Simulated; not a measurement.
**Tb²⁺ in [Xe] 4f8.75 5d0.25: an all-electron calculation**

What are the levels of the terbium ion Tb2+, how large are its shells, and how does its energy divide?

Program: a radial shooting solver on a logarithmic mesh, Libxc functionals. Level of theory: scalar-relativistic Kohn-Sham, Wu-Cohen GGA, spin-polarised, spherical densities, finite nucleus; open shells are filled with parallel spins first. These are calculated values, not measurements, unless marked.

### Step 1. Starting point

```
element            : terbium (Z = 65)
charge             : +2
electrons          : 63
configuration      : [Xe] 4f8.75 5d0.25
nuclear rms radius : 5.06 fm
```

In the logs a row gives level, spin channel, occupation and eigenvalue; Etot, Ekin, Encl (electron-nucleus), Eh (Hartree) and Exc are energies, all in hartree; err is the last residual, it the number of iterations.

### Step 2. Self-consistent calculation

The run's settings:

```text
Z 65
configuration [Xe] 4f8.75 5d0.25
relativity scalar-relativistic
functional wc,pbe
spin polarised
nucleus finite rms 5.06 fm
c 137.035999084
```

Log:

```text
1s      1   1.0000       -1905.87496141
2s      1   1.0000        -316.39818212
2p      1   3.0000        -281.27795942
3s      1   1.0000         -70.63185159
3p      1   3.0000         -59.79669256
3d      1   5.0000         -45.64916412
4s      1   1.0000         -14.49668586
4p      1   3.0000         -10.92741599
4d      1   5.0000          -6.02455867
4f      1   7.0000          -0.72549843
5s      1   1.0000          -2.32679278
5p      1   3.0000          -1.47762706
5d      1   0.2500          -0.52547535
1s      2   1.0000       -1905.87501163
2s      2   1.0000        -316.39616382
2p      2   3.0000        -281.27651589
3s      2   1.0000         -70.55915252
3p      2   3.0000         -59.72447685
3d      2   5.0000         -45.59338872
4s      2   1.0000         -14.33116587
4p      2   3.0000         -10.76350776
4d      2   5.0000          -5.86352138
4f      2   1.7500          -0.58524486
5s      2   1.0000          -2.24098398
5p      2   3.0000          -1.41167716
5d      2   0.0000          -0.49326393
Etot -11706.549054503825
Ekin 12597.423725722474
Encl -28574.111848885987
Eh 4524.866822239479
Exc -254.72775357979103
err 3.744023924455183e-09
it 16
```

### Step 3. Orbitals and density

Sizes of the orbitals, from the radial functions (bohr):

```csv
level,occupation,energy (eV),<r>,outermost maximum (interpolated),90 % within,nodes
1s down,1,-51862,0.02151,0.0136,0.0389,0
1s up,1,-51861,0.02151,0.0136,0.0389,0
2s up,1,-8609.6,0.09151,0.0775,0.142,1
2s down,1,-8609.6,0.09151,0.0775,0.142,1
2p up,3,-7654.0,0.08088,0.0628,0.132,0
2p down,3,-7653.9,0.08088,0.0628,0.132,0
3s up,1,-1922.0,0.2395,0.220,0.351,2
3s down,1,-1920.0,0.2394,0.220,0.351,2
3p up,3,-1627.2,0.2382,0.216,0.356,1
3p down,3,-1625.2,0.2380,0.216,0.356,1
3d up,5,-1242.2,0.2166,0.176,0.337,0
3d down,5,-1240.7,0.2164,0.176,0.337,0
4s up,1,-394.47,0.5415,0.505,0.778,3
4s down,1,-389.97,0.5415,0.505,0.778,3
4p up,3,-297.35,0.5736,0.527,0.834,2
4p down,3,-292.89,0.5737,0.527,0.835,2
4d up,5,-163.94,0.6233,0.547,0.937,1
4d down,5,-159.55,0.6242,0.547,0.939,1
5s up,1,-63.315,1.315,1.18,1.90,4
5s down,1,-60.980,1.329,1.18,1.92,4
5p up,3,-40.208,1.542,1.34,2.26,3
5p down,3,-38.414,1.566,1.35,2.30,3
4f up,7,-19.742,0.8634,0.554,1.50,0
4f down,1.75,-15.925,0.9069,0.556,1.60,0
5d up,0.25,-14.299,2.410,1.90,3.74,2
5d down,0,-13.422,2.481,1.95,3.85,2
```

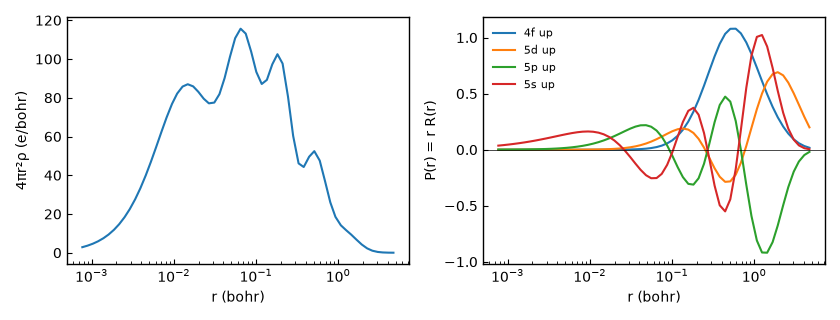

Left: shells in the radial density. Right: radial functions of the outer levels.

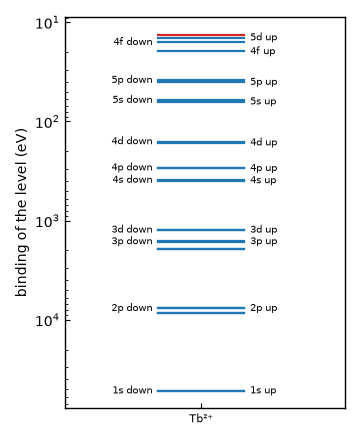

Level scheme on a logarithmic scale; filled levels blue, empty ones red.

Slater integrals of the outer shells (eV):

```csv
integral,shells,value
F0,"5d, 5d",10.236
F2,"5d, 5d",5.257
F4,"5d, 5d",3.436
F0,"5d, 4f",13.183
F2,"5d, 4f",3.208
F4,"5d, 4f",1.570
G1,"5d, 4f",1.682
G3,"5d, 4f",1.285
G5,"5d, 4f",0.960
F0,"5d, 5p",12.123
```

X-ray form factor f at sin θ/λ (1/Å): 0.05: 62.28, 0.15: 57.38, 0.25: 50.47, 0.4: 41.12, 0.6: 32.22, 1: 21.34, 1.5: 15.42.

### Step 4. Summary of results

```
                        quantity                   value
                    total energy     -11706.5491 hartree
exchange-correlation share of it                  2.18 %
                            −T/E                  1.0761
          highest occupied level       5d up, -14.299 eV
    most extended occupied level  5d up, <r> = 2.41 bohr
 radius at density 0.001 e/bohr³               3.48 bohr
    maxima of the radial density                       4
```

What this shows: 5 principal shells are occupied and 4 maxima appear in the radial density; where shells overlap, one shows as a shoulder or not at all. Relativity lifts −T/E to 1.076. This is not the tabulated ground configuration, so its levels and sizes aren't those of the ground state, and no measured value stands beside it.

Timing: the run behind this needed 0.26 s of wall time on one thread (processor not recorded).
